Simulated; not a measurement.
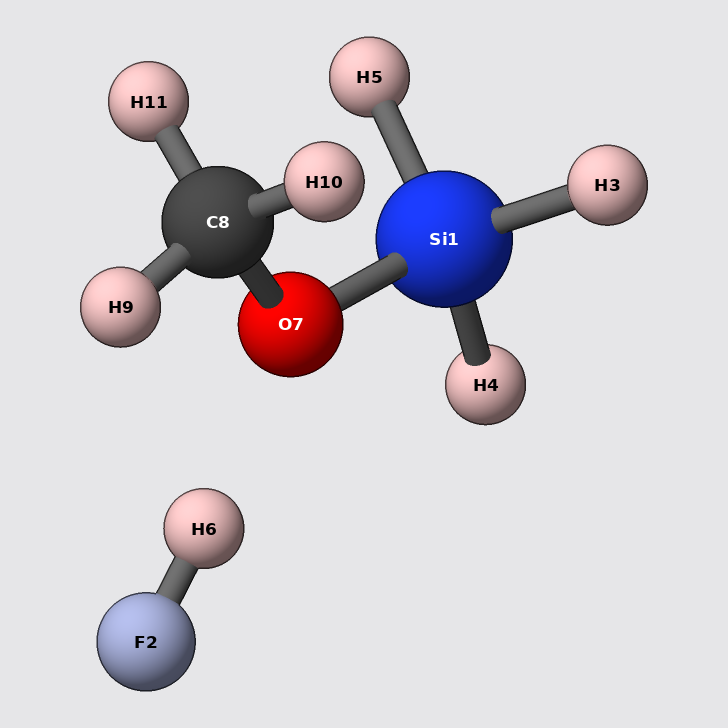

The questions are on Mulliken charges. The geometry was computed by an optimisation with PBE0-D4/def2-TZVP. Level of theory: RKS PBE0-D4/def2-TZVP.

**Which atom carries the highest charge (most positive or least negative)?**

H6 (0.42 e).

**And the lowest?**

F2 (−0.46 e).

Give the Mulliken charges atom by atom.

```csv
atom,value (e)
Si1,0.29
F2,−0.46
H3,−0.02
H4,0.00
H5,−0.02
H6,0.42
O7,−0.40
C8,−0.21
H9,0.15
H10,0.13
H11,0.13
```

Mulliken values depend strongly on the basis set and can even reverse the polarity of a bond.

Run time: the PBE0-D4/def2-TZVP vibrational analysis behind this (11 atoms in its input) took 70 s on 4 threads (processor not recorded). The program was a development build.
